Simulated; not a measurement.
# Li2Sm: what a guessed cell relaxes into

Where does this trial cell of Li2Sm go when cell and atoms are let free?

Program: an electronic-structure code. Level of theory: DFT PBE, scalar-relativistic, plane waves, PAW; 4f electrons in the core of a trivalent norm-conserving potential. These are calculated values, not measurements.

1 further run of the same task is left out (it didn't finish). Runs told in other sessions of the task aren't counted.

### 1 The structure to begin with

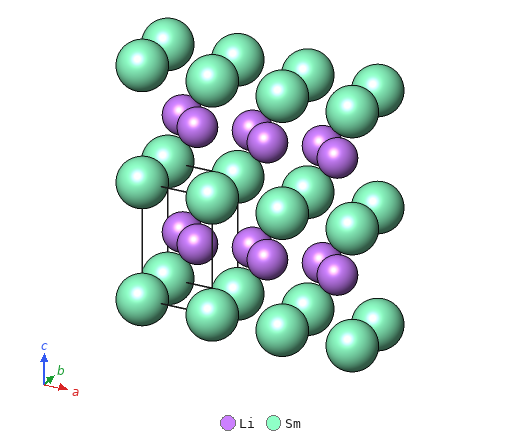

Start, viewed slightly off an axis; lithium purple, samarium green. 3×1×2 cells are drawn. Atoms on the faces are drawn again on the opposite ones.

Structure file:

```
CELL_PARAMETERS angstrom
3.48187 0.00000 0.00000
-1.74094 3.01539 0.00000
0.00000 0.00000 4.22769
ATOMIC_POSITIONS crystal
Li 0.33333 0.66667 0.50000
Li 0.66667 0.33333 0.50000
Sm 0.00000 0.00000 0.00000
```

Recipe of the guess: species swapped into a database cell of SmB2 (P6/mmm, No. 191), with Li on the B sites. The dimensions are guesses.

### 2 Probe: one point on a coarse mesh

File input.yaml:

```yaml
crystal:
  lattice:
    - [3.48187047, 0.0, 0.0]
    - [-1.74093524, 3.01538828, 0.0]
    - [0.0, 0.0, 4.22768517]
  atoms:
    - { symbol: Li, position: [0.33333333, 0.66666667, 0.5] }
    - { symbol: Li, position: [0.66666667, 0.33333333, 0.5] }
    - { symbol: Sm, position: [0.0, 0.0, 0.0] }
basis:
  ecutwfc: 690
kpoints:
  mp_grid: { grid: [6, 6, 4] }
hamiltonian:
  xc: pbe
  pseudopotentials:
    kind: paw
    paw: { Sm: "pseudopotentials/pbe/nc/lanthanide_3plus/Sm.nc.paw" }
scf:
  occupations: { method: gaussian, width: 0.1 }
  lower_state_search: "off"
output:
  forces: true
  stress: true
  eigenvalues: true
```

On the command line:

```console
dft run input.yaml --threads 1 --pin off --max-ram 2560MiB --backend cpu --events-out ev --progress --plain --runs-dir out
```

The program printed, shortened:

```text
Warning: RAYON_NUM_THREADS=1 ignored (pool sized by the plan → 1); use --threads N
Sm: read from a norm-conserving record beside PAW files; such a site has no one-centre terms, and under a hybrid no exact exchange with its core (scaled_semilocal), whatever hamiltonian.pseudopotentials.frozen_core_exchange says
[...]
Pseudopotentials: kind: paw
Pseudopotential: Li, paw, valence charge 3, recommended cutoff 420 eV (normal), Li.paw
Pseudopotential: Sm, nc, valence charge 11, recommended cutoff 680.284656 eV (normal), <dir>
Functional definition: PBE
[...]
Crystal: 3 atoms, lattice volume = 44.387 Å³
Basis set: ecut = 690 eV, 1861 PW (Γ), exchange–correlation on 60×60×80 points (8 copies of the dense FFT grid, shifted against one another)
[...]
SCF converged after 7 iterations
Free energy (F): -1496.897565 eV
[...]
E sigma→0 (E₀):  -1496.890926 eV
Entropy (-TS):   -0.013277 eV (-4.426 meV/atom)
Fermi energy:    10.351414 eV
[...]
--- Forces (eV/Å), atoms counted from 1 ---
  atom   1  Li     0.00000000    -0.00000000     0.00000000
  atom   2  Li    -0.00000000     0.00000000    -0.00000000
  atom   3  Sm    -0.00000000     0.00000000     0.00000000
[...]
--- Stress (GPa, compression-positive) ---
       21.621665      -0.000000       0.000000
       -0.000000      21.621665      -0.000000
        0.000000      -0.000000      35.227324
  P = ⅓ Tr σ = 26.1569 GPa (261.569 kbar)
--- Band table (eV; the first three rows and the last of 21) ---
  k-point 0: bands = ["-36.2399", "-35.7509", "-29.8759", "-9.4161", "-8.9338", "-8.9338", "5.9473", "9.5347", "11.7860", "11.7860", "12.0895", "15.2252", "15.2252"]
[...]
```

Run time: 1.8 s. Hardware: 1 thread of Arm Neoverse V1, shared host; peak memory 0.29 GiB.

Read-out: pressure 26.2 GPa, largest force 0.00 eV/Å, gap on this mesh none (metal). A guess like this is first relaxed loosely on the coarse mesh.

### 3 Rough relaxation on the coarse mesh

input.yaml, as its differences from that of step 2:

```diff
@@ -25 +25,6 @@
   eigenvalues: true
+relax:
+  adjacent_minimum: "off"
+  f_tol: 0.04
+  max_steps: 70
+  cell: { stress_tol: 0.4 }
```

On the command line:

```console
dft run input.yaml --threads 1 --pin off --max-ram 2560MiB --backend cpu --events-out ev --progress --plain --runs-dir out
```

The program printed:

```text
Warning: RAYON_NUM_THREADS=1 ignored (pool sized by the plan → 1); use --threads N
Sm: read from a norm-conserving record beside PAW files; such a site has no one-centre terms, and under a hybrid no exact exchange with its core (scaled_semilocal), whatever hamiltonian.pseudopotentials.frozen_core_exchange says
Engine: dft, aarch64-unknown-linux-gnu
[... 4 set-up lines as earlier in the session ...]
  parameter kappa = 0.804
  parameter beta = 0.06672455060314922
  exchange = pbe_x(kappa = kappa, mu = beta*pi^2/3)
  correlation = pbe_c(beta = beta)
Crystal: 3 atoms, lattice volume = 44.387 Å³
Basis set: ecut = 690 eV, 1861 PW (Γ), exchange–correlation on 60×60×80 points (8 copies of the dense FFT grid, shifted against one another)
Bands: 13, of which v1, the nominal top of the filled ones, is band 9 counted from 1 (8 counted from 0)
Symmetry: 24 space group operations
Space group: P6/mmm (ITA 191), of the structure as read, at distance tolerance 3.5e-5 Å
k-points: 21 of 144
Non-local potential: Li, projectors of the file, l = 0: 3, l = 1: 2, l = 2: 1
Non-local potential: Sm, projectors of the file, l = 0: 2, l = 1: 2, l = 2: 2, l = 3: 1
PAW form: soft (Blöchl's): semilocal exchange-correlation on the pseudo side does not see the compensation charge
PAW one-centre angular grid: Li, 110 points (default); XC on 64 Gauss nodes
Initial density: superposition of atomic densities (chi_scale 0.1, normalization cell, long waves kept (reshape's long-wave potential 0.00 eV rms))
Initial wavefunctions: pseudopotential atomic-orbital guess
Functional: x = pbe(κ = 0.804, μ = 0.2195149727645171), c = pbe(β = 0.06672455060314922)
SCF iter   1: F=—  HF=-1497.236291 eV  |F-HF|=—  |Δ(HF+E_count)|=         —  Δρ=2.38e-2  dr2=6.64e-1  ethr=3.10e-3  ⟨swp⟩=6.4  Hψ=1672  notcnv=0
preconditioner: auto → none  [insulator: Δε(μ)=0.100 eV  Ē_g=4.258 eV  σ=0.100 eV  W_gap=0.52  n_scr=8 (ndim 8)  ℏωp=12.5 eV  f_vac=0.000  D(μ)=1.47/eV (n_scr^D=8)  ε∞_Penn≈9.6]
SCF iter   2: F=—  HF=-1496.925596 eV  |F-HF|=—  |Δ(HF+E_count)|=   3.11e-1  Δρ=7.39e-3  dr2=7.17e-2  ethr=3.10e-3  ⟨swp⟩=3.0  Hψ=670  notcnv=0  defer=7
SCF iter   3: F=—  HF=-1496.901267 eV  |F-HF|=—  |Δ(HF+E_count)|=   2.43e-2  Δρ=3.41e-3  dr2=4.46e-3  ethr=4.22e-4  ⟨swp⟩=2.1  Hψ=444  notcnv=0  defer=7
SCF iter   4: F=—  HF=-1496.897658 eV  |F-HF|=—  |Δ(HF+E_count)|=   3.61e-3  Δρ=7.37e-4  dr2=2.99e-4  ethr=2.63e-5  ⟨swp⟩=2.5  Hψ=448  notcnv=0  defer=7
SCF iter   5: F=—  HF=-1496.897567 eV  |F-HF|=—  |Δ(HF+E_count)|=   9.19e-5  Δρ=2.36e-4  dr2=2.08e-5  ethr=1.76e-6  ⟨swp⟩=2.7  Hψ=402  notcnv=0  defer=7
SCF iter   6: F=—  HF=-1496.897565 eV  |F-HF|=—  |Δ(HF+E_count)|=   1.58e-6  Δρ=3.67e-5  dr2=7.77e-7  ethr=1.22e-7  ⟨swp⟩=2.7  Hψ=467  notcnv=0  defer=7
SCF iter   7: F=-1496.897565 eV  HF=-1496.897565 eV  |F-HF|=6.60e-9  |Δ(HF+E_count)|=   1.52e-7  Δρ=4.47e-6  dr2=1.36e-8  ethr=5.88e-10  ⟨swp⟩=8.2  Hψ=1386  notcnv=0
SCF 1 converged in 7 iterations: F = -1496.897565 eV  dr2 = 1.36e-8
relax step   1: F+E_penalty+E_count = -1496.89756480 eV  Δ(F+E_penalty+E_count) = +0.000e0 eV  max|allowed force component| = 1.696e-17 eV/Å  Δτ_max = 0.0000 Å  P = +26.157 GPa  Ω = 44.387 Å³  (7 SCF iters, dr2 threshold 1.00e-7 eV, accepted)
Crystal: 3 atoms, lattice volume = 48.886 Å³
Basis set: ecut = 690 eV, 2041 PW (Γ), exchange–correlation on 60×60×80 points (8 copies of the dense FFT grid, shifted against one another)
Initial density: handed on by an earlier stage of this run
Initial wavefunctions: those handed on with the density
iter 1 solved again at ethr=3.91e-5 eV; its pass at ethr=3.10e-3 eV (dr2=6.65e-3 eV) is discarded
SCF iter   1: F=—  HF=-1497.573861 eV  |F-HF|=—  |Δ(HF+E_count)|=         —  Δρ=3.94e-3  dr2=7.62e-3  ethr=3.91e-5  ⟨swp⟩=2.3  Hψ=2176  notcnv=0
preconditioner: auto → none  [insulator: Δε(μ)=0.121 eV  Ē_g=3.921 eV  σ=0.100 eV  W_gap=0.61  n_scr=8 (ndim 8)  ℏωp=11.9 eV  f_vac=0.000  D(μ)=1.93/eV (n_scr^D=20)  ε∞_Penn≈10.2]
SCF iter   2: F=—  HF=-1497.570943 eV  |F-HF|=—  |Δ(HF+E_count)|=   2.92e-3  Δρ=1.49e-3  dr2=1.22e-3  ethr=3.91e-5  ⟨swp⟩=2.0  Hψ=405  notcnv=0
SCF iter   3: F=—  HF=-1497.570543 eV  |F-HF|=—  |Δ(HF+E_count)|=   4.00e-4  Δρ=4.59e-4  dr2=3.35e-4  ethr=7.15e-6  ⟨swp⟩=2.5  Hψ=391  notcnv=0
SCF iter   4: F=—  HF=-1497.570450 eV  |F-HF|=—  |Δ(HF+E_count)|=   9.28e-5  Δρ=1.43e-4  dr2=4.86e-6  ethr=1.97e-6  ⟨swp⟩=2.0  Hψ=324  notcnv=0
SCF iter   5: F=—  HF=-1497.570452 eV  |F-HF|=—  |Δ(HF+E_count)|=   2.16e-6  Δρ=2.02e-5  dr2=1.45e-7  ethr=1.76e-9  ⟨swp⟩=5.5  Hψ=1522  notcnv=0
SCF iter   6: F=-1497.570452 eV  HF=-1497.570452 eV  |F-HF|=6.43e-10  |Δ(HF+E_count)|=   1.50e-8  Δρ=2.87e-6  dr2=2.32e-9  ethr=8.50e-10  ⟨swp⟩=3.0  Hψ=996  notcnv=0
SCF 2 converged in 6 iterations: F = -1497.570452 eV  dr2 = 2.32e-9
relax step   2: F+E_penalty+E_count = -1497.57045233 eV  Δ(F+E_penalty+E_count) = -6.729e-1 eV  max|allowed force component| = 2.776e-17 eV/Å  Δτ_max = 0.0000 Å  P = +18.277 GPa  Ω = 48.886 Å³  energy of the carried Pulay correction = -8.965e-5 eV  (6 SCF iters, dr2 threshold 3.00e-7 eV, accepted)
Crystal: 3 atoms, lattice volume = 54.040 Å³
Basis set: ecut = 690 eV, 2209 PW (Γ), exchange–correlation on 60×60×80 points (8 copies of the dense FFT grid, shifted against one another)
iter 1 solved again at ethr=3.39e-5 eV; its pass at ethr=3.10e-3 eV (dr2=5.76e-3 eV) is discarded
SCF iter   1: F=—  HF=-1498.076608 eV  |F-HF|=—  |Δ(HF+E_count)|=         —  Δρ=3.05e-3  dr2=6.71e-3  ethr=3.39e-5  ⟨swp⟩=2.2  Hψ=2174  notcnv=0
preconditioner: auto → none  [insulator: Δε(μ)=0.171 eV  Ē_g=3.690 eV  σ=0.100 eV  W_gap=0.77  n_scr=8 (ndim 8)  ℏωp=11.3 eV  f_vac=0.000  D(μ)=1.40/eV (n_scr^D=8)  ε∞_Penn≈10.4]
SCF iter   2: F=—  HF=-1498.074118 eV  |F-HF|=—  |Δ(HF+E_count)|=   2.49e-3  Δρ=1.10e-3  dr2=1.15e-3  ethr=3.39e-5  ⟨swp⟩=2.6  Hψ=401  notcnv=0
SCF iter   3: F=—  HF=-1498.073728 eV  |F-HF|=—  |Δ(HF+E_count)|=   3.90e-4  Δρ=4.94e-4  dr2=1.70e-4  ethr=6.75e-6  ⟨swp⟩=2.0  Hψ=324  notcnv=0
SCF iter   4: F=—  HF=-1498.073656 eV  |F-HF|=—  |Δ(HF+E_count)|=   7.22e-5  Δρ=1.01e-4  dr2=2.53e-6  ethr=9.97e-7  ⟨swp⟩=2.3  Hψ=412  notcnv=0
SCF iter   5: F=-1498.073656 eV  HF=-1498.073656 eV  |F-HF|=6.01e-9  |Δ(HF+E_count)|=   7.57e-8  Δρ=7.31e-6  dr2=1.51e-8  ethr=1.76e-9  ⟨swp⟩=7.8  Hψ=1487  notcnv=0
SCF 3 converged in 5 iterations: F = -1498.073656 eV  dr2 = 1.51e-8
relax step   3: F+E_penalty+E_count = -1498.07365564 eV  Δ(F+E_penalty+E_count) = -5.032e-1 eV  max|allowed force component| = 6.476e-17 eV/Å  Δτ_max = 0.0000 Å  P = +11.415 GPa  Ω = 54.040 Å³  energy of the carried Pulay correction = -1.823e-4 eV  (5 SCF iters, dr2 threshold 3.00e-7 eV, accepted)
[... 11 lines left out ...]
relax step   4: F+E_penalty+E_count = -1498.39964013 eV  Δ(F+E_penalty+E_count) = -3.260e-1 eV  max|allowed force component| = 6.322e-17 eV/Å  Δτ_max = 0.0000 Å  P = +6.462 GPa  Ω = 59.679 Å³  energy of the carried Pulay correction = -2.734e-4 eV  (6 SCF iters, dr2 threshold 3.00e-7 eV, accepted)
[... 10 lines left out ...]
relax step   5: F+E_penalty+E_count = -1498.58896945 eV  Δ(F+E_penalty+E_count) = -1.893e-1 eV  max|allowed force component| = 5.281e-17 eV/Å  Δτ_max = 0.0000 Å  P = +1.748 GPa  Ω = 67.263 Å³  energy of the carried Pulay correction = -3.817e-4 eV  (5 SCF iters, dr2 threshold 3.00e-7 eV, accepted)
[... 10 lines left out ...]
relax step   6: F+E_penalty+E_count = -1498.60878635 eV  Δ(F+E_penalty+E_count) = -1.982e-2 eV  max|allowed force component| = 1.889e-17 eV/Å  Δτ_max = 0.0000 Å  P = +0.119 GPa  Ω = 70.782 Å³  energy of the carried Pulay correction = -4.272e-4 eV  (5 SCF iters, dr2 threshold 3.00e-7 eV, accepted)
[... 12 lines left out ...]
relax step   7: F+E_penalty+E_count = -1498.66677254 eV  Δ(F+E_penalty+E_count) = -5.799e-2 eV  max|allowed force component| = 2.159e-17 eV/Å  Δτ_max = 0.0000 Å  P = +1.195 GPa  Ω = 70.782 Å³  stress off target by 1.46e0 GPa  SCF on the basis re-selected at this cell (its energy is not comparable with the rows above)  (7 SCF iters)
[... 11 lines left out ...]
relax step   8: F+E_penalty+E_count = -1498.67727300 eV  Δ(F+E_penalty+E_count) = -1.050e-2 eV  max|allowed force component| = 1.696e-17 eV/Å  Δτ_max = 0.0000 Å  P = +0.171 GPa  Ω = 73.376 Å³  energy of the carried Pulay correction = -6.310e-5 eV  (5 SCF iters, dr2 threshold 3.00e-7 eV, accepted)
[... 11 lines left out ...]
relax step   9: F+E_penalty+E_count = -1498.67896203 eV  Δ(F+E_penalty+E_count) = -1.689e-3 eV  max|allowed force component| = 1.465e-17 eV/Å  Δτ_max = 0.0000 Å  P = +0.112 GPa  Ω = 73.809 Å³  energy of the carried Pulay correction = -7.799e-5 eV  (6 SCF iters, accepted)
iter 1 solved again at ethr=1.59e-7 eV; its pass at ethr=3.10e-3 eV (dr2=2.70e-5 eV) is discarded
SCF iter   1: F=—  HF=-1498.679018 eV  |F-HF|=—  |Δ(HF+E_count)|=         —  Δρ=6.98e-5  dr2=6.38e-8  ethr=1.59e-7  ⟨swp⟩=3.6  Hψ=2285  notcnv=0
preconditioner: auto → none  [metal: Δε(μ)=0.020 eV  Ē_g=3.016 eV  σ=0.100 eV  W_gap=0.12  n_scr=8 (ndim 8)  ℏωp=9.7 eV  f_vac=0.000  D(μ)=5.48/eV (n_scr^D=60)]
SCF iter   2: F=—  HF=-1498.679039 eV  |F-HF|=—  |Δ(HF+E_count)|=   2.06e-5  Δρ=3.49e-5  dr2=2.32e-8  ethr=3.75e-10  ⟨swp⟩=2.3  Hψ=477  notcnv=0
SCF iter   3: F=—  HF=-1498.679044 eV  |F-HF|=—  |Δ(HF+E_count)|=   5.35e-6  Δρ=1.41e-5  dr2=8.94e-9  ethr=1.37e-10  ⟨swp⟩=2.0  Hψ=456  notcnv=0
SCF iter   4: F=-1498.679045 eV  HF=-1498.679045 eV  |F-HF|=9.46e-9  |Δ(HF+E_count)|=   1.02e-6  Δρ=1.45e-6  dr2=5.08e-10  ethr=1.13e-11  ⟨swp⟩=4.5  Hψ=1300  notcnv=0
SCF 10 converged in 4 iterations: F = -1498.679045 eV  dr2 = 5.08e-10
relax step  10: F+E_penalty+E_count = -1498.67904505 eV  Δ(F+E_penalty+E_count) = -8.302e-5 eV  max|allowed force component| = 9.252e-18 eV/Å  Δτ_max = 0.0000 Å  P = +0.112 GPa  Ω = 73.809 Å³  stress off target by 1.93e-1 GPa  SCF on the basis re-selected at this cell (its energy is not comparable with the rows above)  (4 SCF iters)
basis re-selected at this cell: Δ(F+E_penalty+E_count) = -8.302e-5 eV, ΔP = +0.001 GPa vs the last step (what re-selecting the basis moved, of the pressure what is left beyond the Pulay correction that the steps carried, after the strain that the cell walked since its last selection, with what the two solves' SCF thresholds leave and, on support functions, any second-order correction that the steps lacked; it is no measure of the basis error at this ecutwfc). This SCF's stress stands 1.93e-1 GPa from its target on what of the cell is left free (relax.cell.stress_tol is 4.00e-1 GPa) and its largest allowed force component is 9.25e-18 eV/Å (relax.f_tol is 4.00e-2 eV/Å): within both
SCF converged after 4 iterations
Free energy (F): -1498.679045 eV
Harris-Foulkes:  -1498.679045 eV  (|F-HF|=9.46e-9)
Internal energy: -1498.651624 eV  (E = F + TS)
E sigma→0 (E₀):  -1498.665334 eV
Entropy (-TS):   -0.027422 eV (-9.141 meV/atom)
Fermi energy:    5.468845 eV
--- Per-component energies (eV) ---
  E_band       = -307.712774
  E_kinetic    = 300.011040
  E_local      = -823.110411  (includes V_loc(G=0)·N_el)
  E_nonlocal   = -33.455595
  E_hartree    = 242.484771
  E_xc         = -290.449663
  E_vxc        = -210.932010  (∫ρ·V_xc dr)
  E_paw        = -42.104593  (= ΣΔE_a)
  E_vpaw       = -25.195066  (= ΣTr[D̂ρ^β])
  E_aug_tail   = -0.000105  (compensation charges beyond the density's cutoff)
  E_ewald      = -852.027068
  E_smearing   = -0.027422  (= −TS)
  E_closure    = -0.000000  (closes the sum)
  Σ components = -1498.679045   (vs F -1498.679045, Δ=0.00e0)
--- Forces (eV/Å), atoms counted from 1 ---
  atom   1  Li    -0.00000000    -0.00000000     0.00000000
  atom   2  Li     0.00000000     0.00000000    -0.00000000
  atom   3  Sm     0.00000000     0.00000000     0.00000000
  max |Σ_I F_I| component: 0.00e0 eV/Å
--- Stress (GPa, compression-positive) ---
        0.193285       0.000000      -0.000000
       -0.000000       0.193285       0.000000
       -0.000000       0.000000      -0.049788
  P = ⅓ Tr σ = 0.1123 GPa (1.123 kbar)
--- Band table (eV; the first three rows and the last of 21) ---
  k-point 0: bands = ["-40.9436", "-40.8044", "-36.1820", "-15.5013", "-15.4129", "-15.4129", "1.4537", "4.9669", "5.9590", "6.7568", "6.7568", "8.4672", "8.4672"]
  k-point 1: bands = ["-40.9436", "-40.8044", "-36.1820", "-15.5059", "-15.4126", "-15.4126", "1.7675", "4.1743", "6.5061", "6.8692", "6.8692", "8.1886", "8.1886"]
  k-point 2: bands = ["-40.9436", "-40.8044", "-36.1819", "-15.5106", "-15.4123", "-15.4123", "2.2872", "3.3914", "6.8503", "6.9980", "6.9980", "7.9641", "7.9641"]
  k-point 20: bands = ["-40.8739", "-40.8739", "-36.1660", "-15.5748", "-15.5748", "-15.4724", "4.8201", "4.8201", "5.5112", "5.5112", "5.5350", "7.7052", "9.4612"]
--- Relaxed structure (8 steps of the walk, 8 accepted, 2 SCFs on fresh bases) ---
  F+E_penalty+E_count = -1498.67904505 eV   max|allowed force component| = 9.252e-18 eV/Å   (the final SCF, on the basis selected at the relaxed cell)
  cell:  # Å, volume = 73.8095 Å³
    - [4.0376896379215195, 3.3475702334815708e-9, -4.7348578133320245e-34]
    - [-2.0188448218598407, 3.4967417973634434, -4.535091448883216e-34]
    - [-3.0661662349658707e-34, -3.5452547091792908e-34, 5.227760712883993]
  atoms:
    - { symbol: Li, position: [0.33333333333333326, 0.6666666666666663, 0.49999999999999994] }
    - { symbol: Li, position: [0.6666666666666666, 0.33333333333333315, 0.49999999999999994] }
    - { symbol: Sm, position: [8.302478318310388e-35, -1.064500809927231e-35, -4.5535416188365746e-35] }
```

Run time: 23 s. Hardware: 1 thread of Arm Neoverse V1, shared host; peak memory 0.35 GiB.

The steps of the relaxation:

| step | E - E(step 1) (eV/cell) | largest force component (eV/Å) | pressure (GPa) | volume (Å³) |
| --- | --- | --- | --- | --- |
| 1 | 0.0000 | 0.0000 | 26.16 | 44.39 |
| 2 | -0.6729 | 0.0000 | 18.28 | 48.89 |
| 3 | -1.1761 | 0.0000 | 11.41 | 54.04 |
| 4 | -1.5021 | 0.0000 | 6.46 | 59.68 |
| 5 | -1.6914 | 0.0000 | 1.75 | 67.26 |
| 6 | -1.7112 | 0.0000 | 0.12 | 70.78 |
| 7 | -1.7692 | 0.0000 | 1.19 | 70.78 |
| 8 | -1.7797 | 0.0000 | 0.17 | 73.38 |
| 9 | -1.7814 | 0.0000 | 0.11 | 73.81 |
| 10 | -1.7815 | 0.0000 | 0.11 | 73.81 |

Step 1 is the start. Steps 7, 10 each repeat the geometry before them on a plane-wave basis chosen anew, so the energy can jump there without any move.

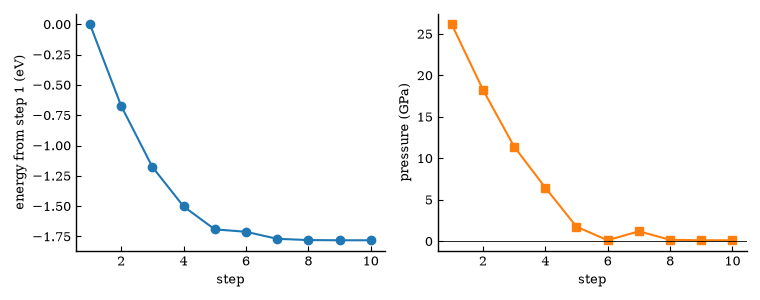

Energy and pressure along the relaxation.

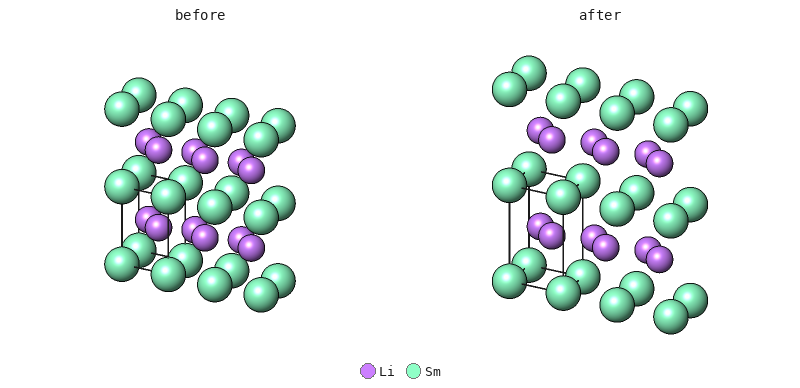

The structure before (left) and after (right) the relaxation, drawn at the same scale.

|  | before | after | change |
| --- | --- | --- | --- |
| a (Å) | 3.482 | 4.038 | +16.0 % |
| b (Å) | 3.482 | 4.038 | +16.0 % |
| c (Å) | 4.228 | 5.228 | +23.7 % |
| volume (Å³/atom) | 14.80 | 24.60 | +66.3 % |
| shortest distance (Å) | 2.010 | 2.331 | +16.0 % |
| space group (0.01 Å) | P6/mmm | P6/mmm | same |

Forces and stress were held to the start's 24 operations: a distortion of lower symmetry was not tested.

(Part 1 of 3 ends here.)
